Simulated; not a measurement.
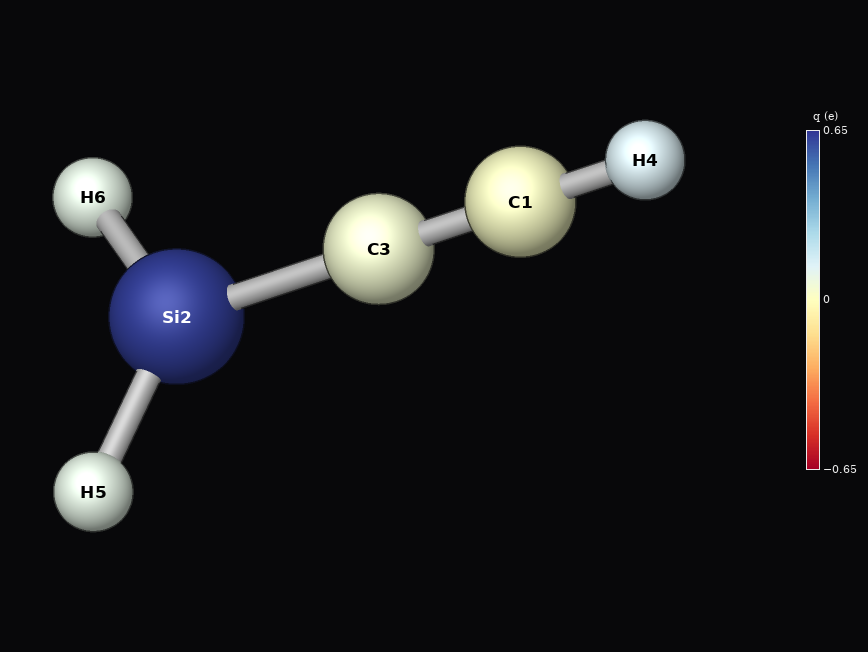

Atoms are coloured by their Mulliken charges. The species has charge +1 and is a spin singlet. The computed structure is the end point of a PBE-D4/def2-SVP optimisation. No frequency run is at hand to confirm it as a minimum. Properties computed with RKS PBE-D4/def2-SVP.

Q: Which atom carries the highest charge (most positive or least negative)?

A: Si2 (0.63 e).

Q: And the lowest?

A: C1 (0.02 e).

Give the Mulliken charges atom by atom.

```tsv
atom	value (e)
C1	0.02
Si2	0.63
C3	0.04
H4	0.13
H5	0.09
H6	0.09
```

Mulliken values depend strongly on the basis set and can even reverse the polarity of a bond.

Timing: the run behind this (6 atoms in its input) took 11 s (wall time) on 2 threads of Arm Neoverse V2. The host was shared, so the time is rough. The program was a development build.
